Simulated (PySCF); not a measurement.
**NMR shielding calculation, with input and output: C2H10AsNSi**

- system: C2H10AsNSi
- method: GIAO PBE0/pcSseg-1 NMR shielding, non-relativistic, gas phase (PySCF 2.14.0)

The geometry comes from this level: GFN2-xTB. Figures and captions count atoms from 1; the log counts them from 0 in places.

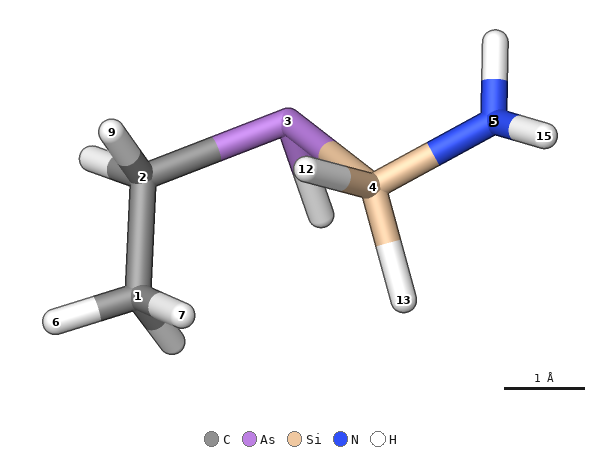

Fig. 1: The structure as given in the input (stick view, seen at a tilt; atoms are numbered from 1 in the order of the input).

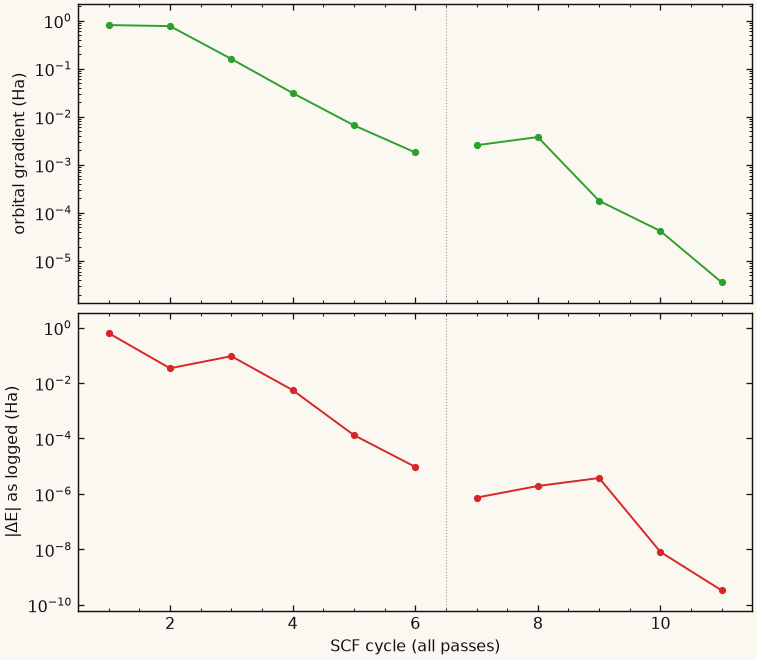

Fig. 2: Convergence of the self-consistent field: orbital gradient and size of the energy change against the SCF cycle. The dotted line marks the change from a coarse to the final integration grid. The first 6 cycles use a coarse grid, the final grid takes over at cycle 7, and the field converges after 11 cycles in all.

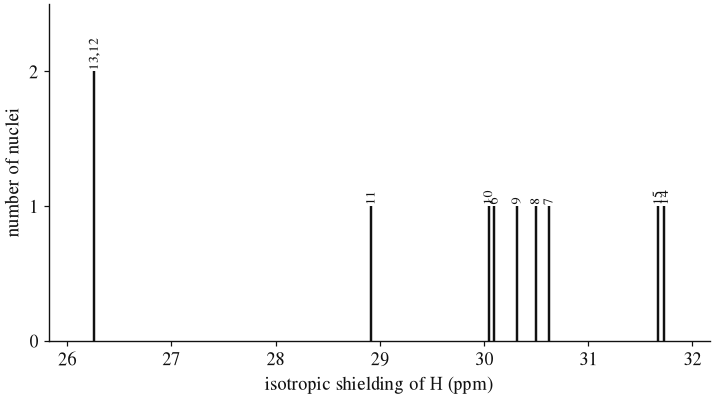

Fig. 3: Isotropic shieldings of the hydrogen nuclei in this fixed geometry, labelled by atom number; shielding grows to the right, so chemical shift grows to the left. The least shielded is H13 (26.3 ppm), the most shielded H14 (31.7 ppm).

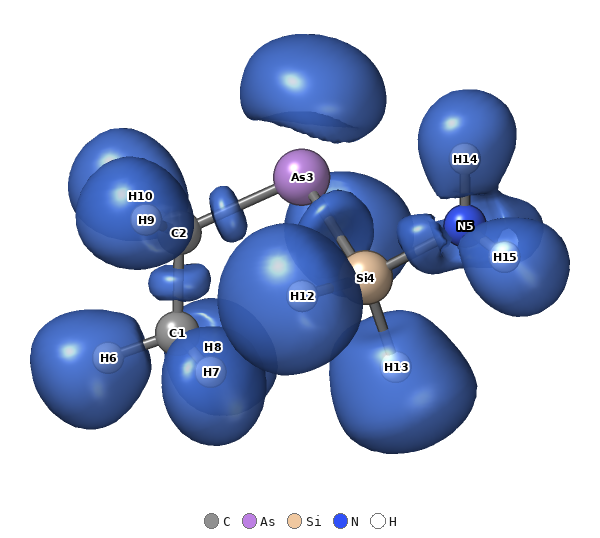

Fig. 4: Isosurface of the electron localisation function at 0.8 (blue), seen at a tilt. Only the valence region is drawn (cores and ρ < 0.01 e/Å³ removed). Profiles from the grid: C–C (1.52 Å): the ELF peaks at about 0.95 between the atoms, which marks a shared electron pair.

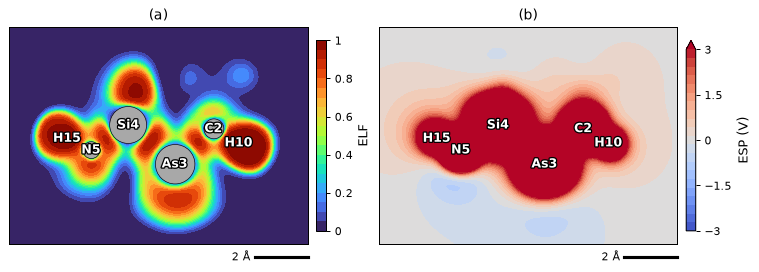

Fig. 5: (a) electron localisation function; (b) electrostatic potential on the plane of atoms As3, C2 and H10. Grey discs, where drawn, cover atomic cores. The section cuts through C, As, Si, N and H sites. C–As (1.99 Å): the ELF peaks at about 0.90 between the atoms (a shared electron pair).

These pictures come from the run below.

Input file
```
{"job": {"kind": "nmr", "xc": "PBE0", "basis": "pcSseg-1"}, "charge": 0, "multiplicity": 1}
C     -2.001184    -0.639294     0.075281
C     -1.640870     0.797919    -0.272228
As     0.014698     1.020181    -1.349023
Si     1.444828    -0.203595     0.020561
N      3.025957     0.182948    -0.556430
H     -2.951898    -0.683931     0.607445
H     -1.236841    -1.090914     0.705686
H     -2.092008    -1.239294    -0.830390
H     -1.516455     1.382965     0.645301
H     -2.469003     1.256399    -0.823986
H     -0.267189    -0.155350    -2.248636
H      1.225185     0.137149     1.449328
H      1.408568    -1.671925    -0.048146
H      3.227966     1.138544    -0.806033
H      3.823833    -0.223812    -0.096299
```

The first line tells a small driver script what to run in PySCF; the rest is the geometry in Å.

Run as:
```bash
OMP_NUM_THREADS=1 python <driver script> task.json out
```

The program's output
```
coarse grid: 53944 points
cycle   1  E = -2661.4882957619  dE = -6.258e-01  |g| = 8.085e-01  |ddm| = 3.442e+00
cycle   2  E = -2661.4544328525  dE =  3.386e-02  |g| = 7.684e-01  |ddm| = 9.404e-01
cycle   3  E = -2661.5468522613  dE = -9.242e-02  |g| = 1.598e-01  |ddm| = 6.852e-01
cycle   4  E = -2661.5523907866  dE = -5.539e-03  |g| = 3.123e-02  |ddm| = 1.511e-01
cycle   5  E = -2661.5525223456  dE = -1.316e-04  |g| = 6.643e-03  |ddm| = 2.216e-02
cycle   6  E = -2661.5525317861  dE = -9.440e-06  |g| = 1.815e-03  |ddm| = 8.336e-03
final grid: 112128 points
cycle   7  E = -2661.5525912400  dE =  7.343e-07  |g| = 2.559e-03  |ddm| = 5.222e-03
cycle   8  E = -2661.5525893166  dE =  1.923e-06  |g| = 3.790e-03  |ddm| = 6.004e-03
cycle   9  E = -2661.5525930473  dE = -3.731e-06  |g| = 1.785e-04  |ddm| = 3.414e-03
cycle  10  E = -2661.5525930553  dE = -8.063e-09  |g| = 4.205e-05  |ddm| = 2.470e-04
cycle  11  E = -2661.5525930556  dE = -3.288e-10  |g| = 3.598e-06  |ddm| = 3.653e-05
converged SCF energy = -2661.5525930556

GIAO shielding tensors (ppm)
atom      isotropic    diamagn.    paramagn.     s11        s22        s33       span
  0 C      162.134     248.396     -86.263    144.218    156.189    185.993     41.775
  1 C      169.726     247.747     -78.022    162.948    165.672    180.556     17.608
  2 As    1690.368    2878.707   -1188.339   1472.047   1579.084   2019.972    547.925
  3 Si     378.347     879.222    -500.876    327.613    359.821    447.605    119.992
  4 N      260.833     314.790     -53.957    219.811    254.985    307.702     87.890
  5 H       30.098      28.574       1.524     24.660     26.771     38.864     14.205
  6 H       30.624      31.544      -0.920     25.521     30.966     35.386      9.865
  7 H       30.496      30.600      -0.104     26.186     29.284     36.019      9.833
  8 H       30.316      31.041      -0.725     25.284     28.243     37.422     12.138
  9 H       30.045      29.586       0.459     23.710     28.425     38.001     14.290
 10 H       28.917      30.989      -2.072     22.509     24.851     39.391     16.882
 11 H       26.263      30.186      -3.922     21.614     26.018     31.158      9.544
 12 H       26.260      29.882      -3.622     22.218     25.774     30.787      8.570
 13 H       31.731      30.428       1.303     23.300     30.190     41.703     18.403
 14 H       31.672      28.669       3.003     23.069     27.181     44.766     21.697
```

Summary

| quantity | value |
| --- | --- |
| outcome | converged |
| total energy | −2661.552593 hartree |
| HOMO | −6.93 eV |
| LUMO | 0.09 eV |
| dipole moment | 0.88 D |
| isotropic shielding, C | 162.1 to 169.7 ppm |
| isotropic shielding, As | 1690.4 ppm |
| isotropic shielding, Si | 378.3 ppm |
| isotropic shielding, N | 260.8 ppm |
| isotropic shielding, H | 26.3 to 31.7 ppm |
| hardware | 1 CPU thread, shared host |
| wall time | 24 s |
| peak memory | 0.74 GiB |

Spin–orbit coupling is left out, which matters for the heavy atoms.

Hardware used: one thread of Arm Neoverse V2. The machine was shared with other jobs.
